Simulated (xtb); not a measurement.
**A xtb job on C4H4BF (SMILES C#CC1(F)BC1)**

Aim: energy and forces of C4H4BF.

Program for the calculation: xtb 6.7.1.

4 further runs of the same task are left out: 4 set aside as unsound or not needed.

## (1) The molecule

C4H4BF: 10 atoms, total charge 0, spin state singlet. As SMILES, `C#CC1(F)BC1`. The shape was relaxed beforehand at GFN2-xTB.

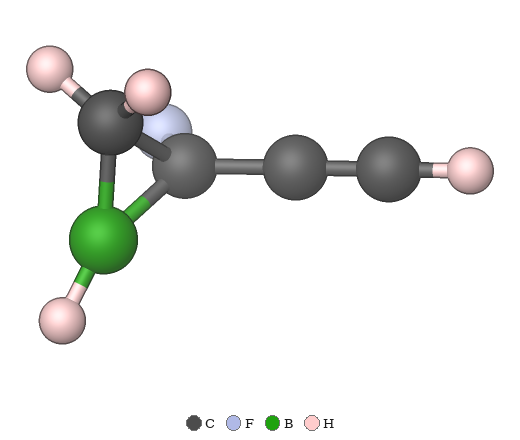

The structure, seen from a chosen angle (carbon dark grey, fluorine light blue, boron green, hydrogen pink).

## (2) The run

Input file input.xyz:

```xyz
11
start
C      1.19764000    -2.11186000     0.08984000
C      0.53457000    -1.14642000    -0.16599000
C     -0.26602000    -0.00775000    -0.48935000
F     -0.51339000     0.08492000    -1.85786000
B     -1.29309000     0.63067000     0.49854000
C      0.04140000     1.31734000     0.20625000
H      1.78112000    -2.95134000     0.32134000
H     -2.34723000     0.62759000     0.96075000
H      0.89115000     1.31507000     0.87505000
H      0.05687000     2.19067000    -0.43558000
```

Command:

```console
$ xtb input.xyz --json --grad --gfnff | tee xtb.out
```

The log of the run:

```text
* xtb version 6.7.1
########################################################################
[ERROR] Program stopped due to fatal error
-2- reading geometry input 'input.xyz' failed
-1- Error: Atom number missmatch in xyz file
 --> input.xyz:1:1-2
  |
1 | 11
  | ^^ found 10 atoms in input
  |
########################################################################
```

Standard error:

```text
ERROR STOP
Error termination. Backtrace:
abnormal termination of xtb
```

It took 0.046 s on 1 thread of Intel Xeon Platinum 8488C (Sapphire Rapids), shared host.

## (3) What went wrong

The program refused the input.

The telling line is `1- Error: Atom number missmatch in xyz file`. What is wrong: an atom count or index doesn't match the structure.
